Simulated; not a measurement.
System: CH3F2GeK.

```yaml
atoms:
  - { symbol: C, position_ang: [0.9585, -0.4996, 0.5757] }
  - { symbol: F, position_ang: [1.8551, -1.2261, -2.0185] }
  - { symbol: F, position_ang: [-0.6360, -1.8072, -1.3799] }
  - { symbol: Ge, position_ang: [0.3882, -0.1977, -1.3620] }
  - { symbol: K, position_ang: [1.1097, -3.4604, -1.5171] }
  - { symbol: H, position_ang: [1.2430, -1.5503, 0.7814] }
  - { symbol: H, position_ang: [0.1373, -0.2364, 1.2646] }
  - { symbol: H, position_ang: [1.8267, 0.1354, 0.8231] }
```

Geometry: B3LYP-D3(BJ)/def2-SVP.

These are results of isolated molecule in a Gaussian basis; Kohn-Sham density functional theory, functional PBE0, not measurements.

What will maps of the electron density and electron localisation function show?

Ge–F (1.91 Å): the density is about 0.65 e/Å³ at the midpoint; the ELF peaks at about 0.80 in the valence shell of F, 0.5 Å from its nucleus, and is about 0.25 at the midpoint.

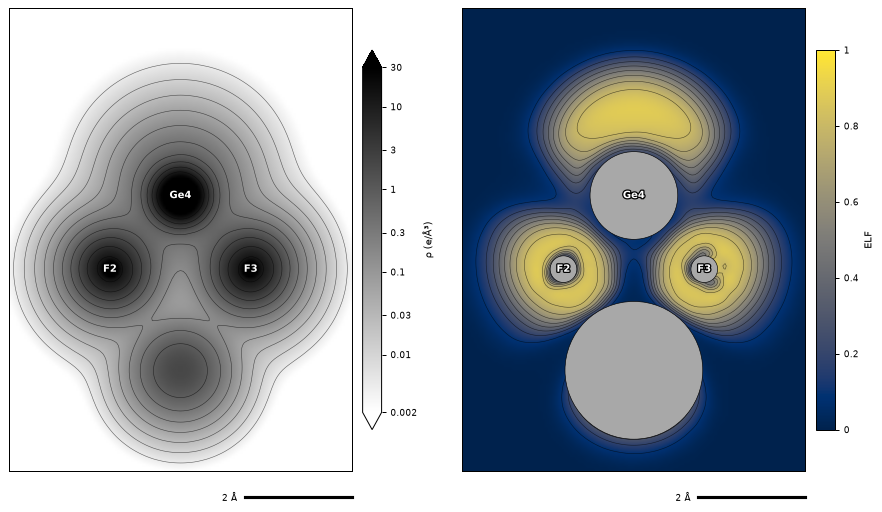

Computed electron density and electron localisation function on the plane of atoms F2, Ge4 and F3, in this order. Grey discs cover the atomic cores in the ELF map. 

Cost: the run behind this (8 atoms in its input) took 9.6 s on 2 threads of Arm Neoverse V2. Command: `dft run input.yaml --threads 2 --pin off --max-ram 4350MiB --events-out events.jsonl --progress --plain --runs-dir runs`. The host was shared, so the time is rough. The program was a development build.
